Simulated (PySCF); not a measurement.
## Geometry relaxation, with input and output: GeN₂H₆

The run: geometry relaxation of GeN₂H₆. Method and program: PBE0-D3(BJ)/def2-SVP geometry optimisation, gas phase (PySCF 2.14.0).

It belongs to a series of runs on one base structure; here: H on Ge replaced by NH2.

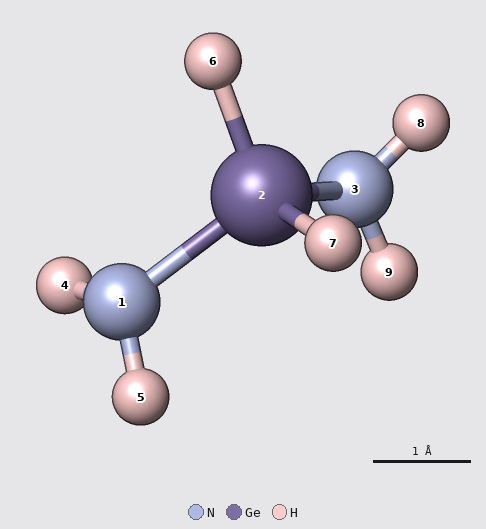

*The structure as given in the input (ball-and-stick view, seen at a tilt; atoms are numbered from 1 in the order of the input). Sticks mark near contacts.*

The input:
```
{"job": {"xc": "PBE0", "basis": "def2-SVP", "d3": "d3bj", "grid": 1, "shake": 0.01, "kind": "geom"}, "charge": 0, "multiplicity": 1}
N      1.596320    -0.202860     0.249600
Ge    -0.040690     0.626260     0.150830
N     -1.373470    -0.591490    -0.183490
H      1.662760    -0.967370     0.866290
H      2.015530    -0.440240    -0.635890
H     -0.350450     1.194870     1.500950
H      0.122640     1.722880    -0.874300
H     -2.287000    -0.254060    -0.088830
H     -1.287830    -1.105130    -1.018910
```

The first line tells a small driver script what to run in PySCF; the rest is the geometry in Å.

Launched with:
```bash
OMP_NUM_THREADS=1 python <driver script> task.json out
```

Log:
```
step   0  E = -2189.39162692  max force = 0.035398
step   1  E = -2189.39581595  max force = 0.006455
step   2  E = -2189.39608335  max force = 0.001123
step   3  E = -2189.39611954  max force = 0.000692
step   4  E = -2189.39619176  max force = 0.002199
step   5  E = -2189.39624859  max force = 0.002190
step   6  E = -2189.39629732  max force = 0.001465
step   7  E = -2189.39632257  max force = 0.000574
step   8  E = -2189.39633306  max force = 0.000673
step   9  E = -2189.39633638  max force = 0.000412
optimisation converged
```

Trajectory as extended XYZ (Å, eV, eV/Å), 10 frames, from step=0 to step=9:
```
9
Properties=species:S:1:pos:R:3:forces:R:3 step=0 energy=-59576.38071
N     1.5963   -0.2029    0.2496   -0.3875   1.4405  -0.7909
Ge   -0.0407    0.6263    0.1508    0.4173  -0.8504  -0.0217
N    -1.3735   -0.5915   -0.1835    1.6229   0.1375   1.0922
H     1.6628   -0.9674    0.8663    0.0484  -1.2248   0.9676
H     2.0155   -0.4402   -0.6359    0.1551  -0.0832  -0.2735
H    -0.3504    1.1949    1.5010   -0.2124   0.3300   0.6812
H     0.1226    1.7229   -0.8743    0.0677   0.4244  -0.5015
H    -2.2870   -0.2541   -0.0888   -1.8202   0.6205   0.1956
H    -1.2878   -1.1051   -1.0189    0.1087  -0.7944  -1.3489
9
Properties=species:S:1:pos:R:3:forces:R:3 step=1 energy=-59576.49470
N     1.4229   -0.3640    0.3444    0.0518  -0.2690   0.2645
Ge   -0.2305    0.4054    0.2498   -0.0503   0.2577  -0.0185
N    -1.5463   -0.8475   -0.0527   -0.2525  -0.0319  -0.1403
H     1.4928   -1.1630    0.9805   -0.0284   0.2383  -0.2230
H     1.8463   -0.6109   -0.5451   -0.0116   0.0061  -0.0063
H    -0.5806    1.0433    1.6179    0.0371  -0.0797  -0.1690
H    -0.0950    1.5034   -0.8513   -0.0290  -0.1579   0.1289
H    -2.5053   -0.4968    0.0398    0.3320  -0.1418  -0.0427
H    -1.4680   -1.3602   -0.9343   -0.0490   0.1781   0.2063
9
Properties=species:S:1:pos:R:3:forces:R:3 step=2 energy=-59576.50197
N     1.4226   -0.3628    0.3490    0.0251  -0.0336   0.0577
Ge   -0.2309    0.4082    0.2485    0.0023   0.0536  -0.0072
N    -1.5413   -0.8492   -0.0509   -0.0314  -0.0384  -0.0161
H     1.4861   -1.1610    0.9761   -0.0112   0.0133  -0.0300
H     1.8449   -0.6089   -0.5412   -0.0033   0.0099  -0.0087
H    -0.5817    1.0411    1.6056   -0.0038   0.0060   0.0025
H    -0.1016    1.4939   -0.8475    0.0008  -0.0189  -0.0126
H    -2.4949   -0.5057    0.0449    0.0346  -0.0229   0.0146
H    -1.4670   -1.3460   -0.9355   -0.0130   0.0310  -0.0002
9
Properties=species:S:1:pos:R:3:forces:R:3 step=3 energy=-59576.50296
N     1.4232   -0.3610    0.3528    0.0110   0.0239   0.0100
Ge   -0.2308    0.4102    0.2477   -0.0044  -0.0009   0.0019
N    -1.5377   -0.8527   -0.0515    0.0356  -0.0199   0.0071
H     1.4814   -1.1625    0.9743   -0.0076  -0.0306   0.0067
H     1.8459   -0.6044   -0.5381    0.0004   0.0087  -0.0054
H    -0.5841    1.0434    1.6034   -0.0081   0.0122   0.0070
H    -0.1032    1.4910   -0.8515    0.0064  -0.0026  -0.0212
H    -2.4912   -0.5158    0.0533   -0.0258   0.0035   0.0256
H    -1.4673   -1.3386   -0.9415   -0.0074   0.0057  -0.0318
9
Properties=species:S:1:pos:R:3:forces:R:3 step=4 energy=-59576.50493
N     1.4259   -0.3536    0.3652   -0.0100   0.0927  -0.0521
Ge   -0.2309    0.4134    0.2446   -0.0156  -0.0819   0.0187
N    -1.5262   -0.8642   -0.0541    0.1131   0.0138   0.0161
H     1.4675   -1.1686    0.9684    0.0003  -0.0772   0.0453
H     1.8533   -0.5855   -0.5269    0.0098   0.0049   0.0040
H    -0.5960    1.0499    1.5951   -0.0133   0.0221   0.0075
H    -0.1052    1.4812   -0.8654    0.0136   0.0200  -0.0228
H    -2.4805   -0.5470    0.0844   -0.0901   0.0323   0.0399
H    -1.4717   -1.3160   -0.9622   -0.0077  -0.0268  -0.0566
9
Properties=species:S:1:pos:R:3:forces:R:3 step=5 energy=-59576.50647
N     1.4302   -0.3441    0.3797   -0.0274   0.0907  -0.0616
Ge   -0.2314    0.4133    0.2401   -0.0156  -0.1080   0.0241
N    -1.5153   -0.8770   -0.0593    0.1126   0.0370  -0.0046
H     1.4561   -1.1757    0.9613    0.0069  -0.0698   0.0446
H     1.8683   -0.5589   -0.5118    0.0140   0.0044   0.0091
H    -0.6139    1.0556    1.5831   -0.0115   0.0225   0.0024
H    -0.1037    1.4698   -0.8802    0.0120   0.0248  -0.0136
H    -2.4692   -0.5804    0.1219   -0.0807   0.0321   0.0412
H    -1.4848   -1.2930   -0.9858   -0.0102  -0.0337  -0.0415
9
Properties=species:S:1:pos:R:3:forces:R:3 step=6 energy=-59576.50780
N     1.4347   -0.3340    0.3950   -0.0348   0.0313  -0.0369
Ge   -0.2323    0.4091    0.2342   -0.0048  -0.0753   0.0172
N    -1.5068   -0.8886   -0.0680    0.0508   0.0409  -0.0297
H     1.4500   -1.1829    0.9540    0.0119  -0.0228   0.0201
H     1.8905   -0.5265   -0.4929    0.0114   0.0070   0.0107
H    -0.6358    1.0594    1.5680   -0.0051   0.0133  -0.0030
H    -0.0989    1.4582   -0.8938    0.0047   0.0149  -0.0001
H    -2.4575   -0.6121    0.1619   -0.0264   0.0134   0.0255
H    -1.5077   -1.2729   -1.0094   -0.0077  -0.0227  -0.0038
9
Properties=species:S:1:pos:R:3:forces:R:3 step=7 energy=-59576.50848
N     1.4365   -0.3298    0.4023   -0.0269  -0.0211  -0.0087
Ge   -0.2331    0.4039    0.2301    0.0063  -0.0212   0.0055
N    -1.5056   -0.8924   -0.0755   -0.0078   0.0262  -0.0295
H     1.4526   -1.1863    0.9514    0.0102   0.0158  -0.0017
H     1.9072   -0.5067   -0.4811    0.0052   0.0083   0.0079
H    -0.6484    1.0593    1.5585   -0.0011   0.0017  -0.0041
H    -0.0944    1.4529   -0.8986    0.0004   0.0014   0.0061
H    -2.4525   -0.6248    0.1830    0.0152  -0.0043   0.0059
H    -1.5261   -1.2664   -1.0211   -0.0016  -0.0070   0.0186
9
Properties=species:S:1:pos:R:3:forces:R:3 step=8 energy=-59576.50877
N     1.4360   -0.3302    0.4036   -0.0124  -0.0346   0.0043
Ge   -0.2334    0.4006    0.2280    0.0084   0.0121  -0.0008
N    -1.5079   -0.8912   -0.0800   -0.0272   0.0107  -0.0149
H     1.4577   -1.1870    0.9520    0.0049   0.0235  -0.0085
H     1.9161   -0.4985   -0.4762    0.0012   0.0069   0.0035
H    -0.6529    1.0573    1.5547   -0.0004  -0.0043  -0.0018
H    -0.0911    1.4522   -0.8983   -0.0001  -0.0055   0.0044
H    -2.4524   -0.6259    0.1896    0.0235  -0.0108  -0.0037
H    -1.5359   -1.2676   -1.0244    0.0022   0.0019   0.0176
9
Properties=species:S:1:pos:R:3:forces:R:3 step=9 energy=-59576.50886
N     1.4349   -0.3319    0.4028   -0.0035  -0.0212   0.0034
Ge   -0.2335    0.3997    0.2273    0.0052   0.0151  -0.0007
N    -1.5100   -0.8890   -0.0821   -0.0169   0.0032  -0.0029
H     1.4607   -1.1871    0.9530    0.0010   0.0123  -0.0050
H     1.9192   -0.4964   -0.4751    0.0000   0.0043   0.0011
H    -0.6537    1.0555    1.5542   -0.0002  -0.0040   0.0002
H    -0.0888    1.4529   -0.8969    0.0001  -0.0049   0.0007
H    -2.4536   -0.6246    0.1901    0.0118  -0.0076  -0.0035
H    -1.5389   -1.2694   -1.0243    0.0024   0.0026   0.0066
```

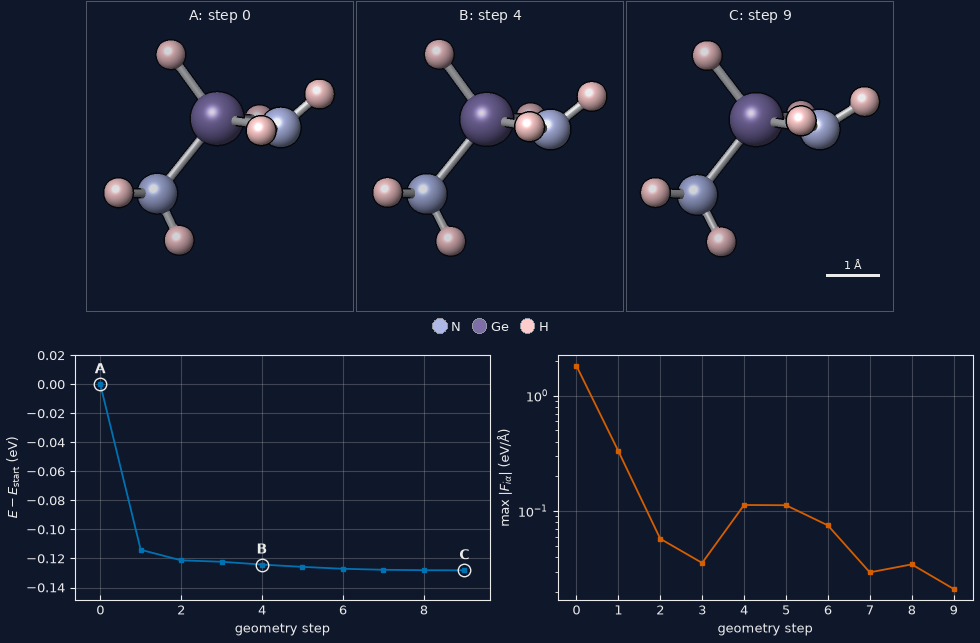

*Frames of the relaxation (ball-and-stick view, seen at a tilt) above the curves, on which the letters mark them (steps are counted from 0).*

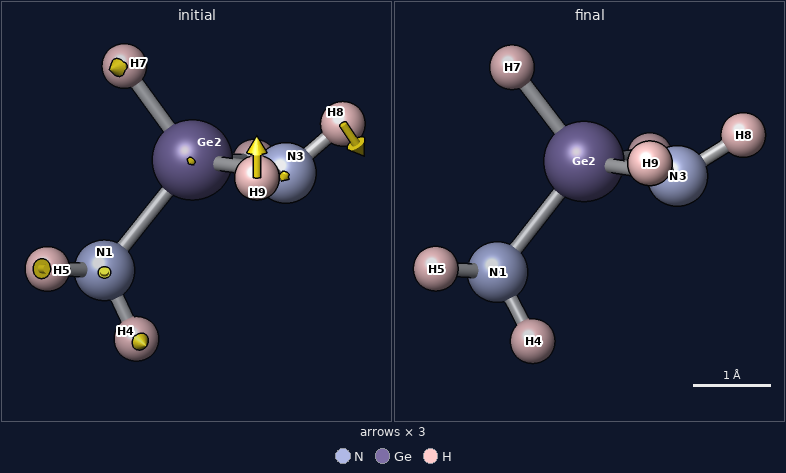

*Before (left) and after (right) the relaxation, at one scale (ball-and-stick view, seen at a tilt). The yellow arrows give the displacements, magnified 3 times.*

Over 9 geometry steps the energy falls by 0.128 eV. Largest force component: 1.8 eV/Å at the start, 0.021 eV/Å at the end. The largest moves after the best rigid fit, 0.20 Å, are those of H8 and H9. Largest moves by element: H 0.20 Å, N 0.06 Å, Ge 0.03 Å. Among the contacts that change: Ge2–H6 1.497 → 1.539 Å, Ge2–H7 1.510 → 1.547 Å, N1–H4 0.984 → 1.017 Å, N1–H5 1.008 → 1.016 Å. Among the angles that change: Ge2–N1–H4 116.4° → 114.3°. (Atoms are counted from 1 in the order of the input.)

Results in brief:

- outcome: converged
- total energy: −2189.396336 hartree
- dipole moment: 1.74 D
- point group: C1
- hardware: 1 CPU thread, shared host
- wall time: 32 s
- peak memory: 0.39 GiB

Hardware: one thread of Intel Xeon Platinum 8259CL. The machine was shared with other jobs.
